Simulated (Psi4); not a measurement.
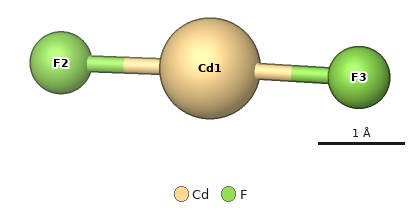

Figure 1. The structure (ball-and-stick view, seen at a tilt; atoms are numbered from 1 in the order of the input). Sticks mark near contacts.

Property calculation of CdF2

The run: property calculation of CdF2. Method and program: HF/STO-6G, RHF, sfX2C (Psi4 1.11).

The run did not end well. The geometry comes from this level: GFN1-xTB.

## What the program printed
```
Psi4 1.11 release

Relativistic analytic gradients are not implemented yet, re-routing to finite differences.

   => Loading Basis Set <=

    Name: STO-6G
    Role: ORBITAL
    Keyword: BASIS

         ---------------------------------------------------------
                                   SCF
                              RHF Reference
                        1 Threads,   1525 MiB Core
         ---------------------------------------------------------

  ==> Geometry <==

    Molecular point group: cs
    Full point group: Cs

    Geometry (in Angstrom), charge = 0, multiplicity = 1:

       Center              X                  Y                   Z               Mass
    ------------   -----------------  -----------------  -----------------  -----------------
         CD           0.004985968595    -0.000202618811     0.000000000000   113.903365090000
         F            0.009848333047     1.842802468489     0.000000000000    18.998403162730
         F           -0.039741298071    -1.841587684058     0.000000000000    18.998403162730

  Running in cs symmetry.

  Rotational constants: A =   1487.83043  B =      0.13071  C =      0.13070 [cm^-1]
  Rotational constants: A = 44604034.24408  B =   3918.50291  C =   3918.15870 [MHz]
  Nuclear repulsion =  259.782857247842173

  Charge       = 0
  Multiplicity = 1
  Electrons    = 66
  Nalpha       = 33
  Nbeta        = 33

  ==> Algorithm <==

  SCF Algorithm Type is PK.
  DIIS enabled.
  MOM disabled.
  Fractional occupation disabled.
  Guess Type is SAD.
  Energy threshold   = 1.00e-06
  Density threshold  = 1.00e-06
  Integral threshold = 1.00e-12

  ==> Primary Basis <==

  Basis Set: STO-6G
    Blend: STO-6G
    Number of shells: 17
    Number of basis functions: 37
    Number of Cartesian functions: 39
    Spherical Harmonics?: true
    Max angular momentum: 2

   => Loading Basis Set <=

    Name: (STO-6G AUX)
    Role: DECON
    Keyword: BASIS_RELATIVISTIC

  ==> Integral Setup <==

  Using in-core PK algorithm.
   Calculation information:
      Number of atoms:                   3
      Number of AO shells:              17
      Number of primitives:            102
      Number of atomic orbitals:        39
      Number of basis functions:        37

      Integral cutoff                 1.00e-12
      Number of threads:                 1

  Performing in-core PK
  Using 494912 doubles for integral storage.
  We computed 9830 shell quartets total.
  Whereas there are 11781 unique shell quartets.

  ==> DiskJK: Disk-Based J/K Matrices <==

    J tasked:                  Yes
    K tasked:                  Yes
    wK tasked:                  No
    Memory [MiB]:             1144
    Schwarz Cutoff:          1E-12

 OEINTS: Using relativistic (X2C) overlap, kinetic, and potential integrals.
         ------------------------------------------------------------
         Spin-Free X2C Integrals at the One-Electron Level (SFX2C-1e)
         ------------------------------------------------------------

  ==> X2C Options <==

    Computational Basis: STO-6G
    X2C Basis: (STO-6G AUX)
    The X2C Hamiltonian will be computed in the X2C Basis

    Comparing only 27 out of 162 elements of H_Dirac

    Comparing only 10 out of 60 elements of H_Dirac

    The 1-norm of |H_X2C - H_Dirac| is: 180345.691566614929

    WARNING: The X2C and Dirac Hamiltonians have substatially different eigenvalues!
             This is probably caused by the recontraction of the basis set.

  Minimum eigenvalue in the overlap matrix is 3.3073915638E-01.
  Reciprocal condition number of the overlap matrix is 1.8983426192E-01.
    Using symmetric orthogonalization.

  ==> Pre-Iterations <==

  SCF Guess: Superposition of Atomic Densities via on-the-fly atomic UHF (no occupation information).

   -------------------------
    Irrep   Nso     Nmo
   -------------------------
     A'        27      27
     A"        10      10
   -------------------------
    Total      37      37
   -------------------------

  ==> Iterations <==

                        Total Energy        Delta E     RMS |[F,P]|

   @RHF iter SAD: -361611.44143721950240   -3.61611e+05   0.00000e+00
   @RHF iter   1: -361767.07392784254625   -1.55632e+02   1.36735e-02 ADIIS/DIIS
   @RHF iter   2: -361767.20534555515042   -1.31418e-01   3.53113e-03 ADIIS/DIIS
   @RHF iter   3: -361767.22108585434034   -1.57403e-02   1.35024e-03 ADIIS/DIIS
   @RHF iter   4: -361767.22439878177829   -3.31293e-03   3.83273e-04 ADIIS/DIIS
   @RHF iter   5: -361767.22460231091827   -2.03529e-04   1.33653e-04 ADIIS/DIIS
   @RHF iter   6: -361767.22461112646852   -8.81555e-06   1.17213e-04 ADIIS/DIIS
   @RHF iter   7: -361767.22461155330529   -4.26837e-07   1.16224e-04 ADIIS/DIIS
   @RHF iter   8: -361767.22461155557539   -2.27010e-09   1.16217e-04 ADIIS/DIIS
   @RHF iter   9: -361767.22461155569181   -1.16415e-10   1.16217e-04 ADIIS/DIIS
[... 81 lines of further cycles ...]
   @RHF iter  91: -361767.22461155563360   -5.82077e-11   1.16217e-04 ADIIS/DIIS
   @RHF iter  92: -361767.22461155557539    5.82077e-11   1.16217e-04 ADIIS/DIIS
   @RHF iter  93: -361767.22461155545898    1.16415e-10   1.16217e-04 ADIIS/DIIS
   @RHF iter  94: -361767.22461155563360   -1.74623e-10   1.16217e-04 ADIIS/DIIS
   @RHF iter  95: -361767.22461155557539    5.82077e-11   1.16217e-04 ADIIS/DIIS
   @RHF iter  96: -361767.22461155545898    1.16415e-10   1.16217e-04 ADIIS/DIIS
   @RHF iter  97: -361767.22461155551719   -5.82077e-11   1.16217e-04 ADIIS/DIIS
   @RHF iter  98: -361767.22461155575002   -2.32831e-10   1.16217e-04 ADIIS/DIIS
   @RHF iter  99: -361767.22461155534256    4.07454e-10   1.16217e-04 ADIIS/DIIS
   @RHF iter 100: -361767.22461155580822   -4.65661e-10   1.16217e-04 ADIIS/DIIS

PsiException: Could not converge SCF iterations in 100 iterations.

  Failed to converge.

psi4.driver.p4util.exceptions.SCFConvergenceError: Could not converge SCF iterations in 100 iterations.

Printing out the relevant lines from the Psithon --> Python processed input file:
    """)
    core.IO.set_default_namespace("")
    core.set_global_option("REFERENCE", "rhf")
    core.set_global_option("SCF_TYPE", "pk")
    core.set_global_option("RELATIVISTIC", "x2c")
--> result, w = energy("hf/STO-6G", return_wfn=True)
    oeprop(w, "MULLIKEN_CHARGES", "LOWDIN_CHARGES", title="HF")

!-------------------------------------------------------!
!                                                       !
!  Could not converge SCF iterations in 100 iterations. !
!                                                       !
!-------------------------------------------------------!

    Psi4 run time: 0:00:02.05
```

This output came from the following input.

## The input (input.in)
```
memory 1600 mb

molecule {
  0 1
  Cd    -0.011520    -0.006620    -0.000540
  F     -0.010940    -0.017380     1.842440
  F      0.022460     0.024010    -1.841900
}

set {
  reference rhf
  scf_type pk
  relativistic x2c
}

result, w = energy("hf/STO-6G", return_wfn=True)
oeprop(w, "MULLIKEN_CHARGES", "LOWDIN_CHARGES", title="HF")
```

Command:
```bash
psi4 -n 1 input.in input.out
```

## What the run reported

| quantity | value |
| --- | --- |
| outcome | not converged |
| hardware | 1 thread of Intel Xeon (Granite Rapids), 64 GiB of memory available, shared host |
| wall time | 2.9 s |
| peak memory | 0.19 GiB |

The run did not converge: “Could not converge SCF iterations in 100 iterations.” Its last values are not results.
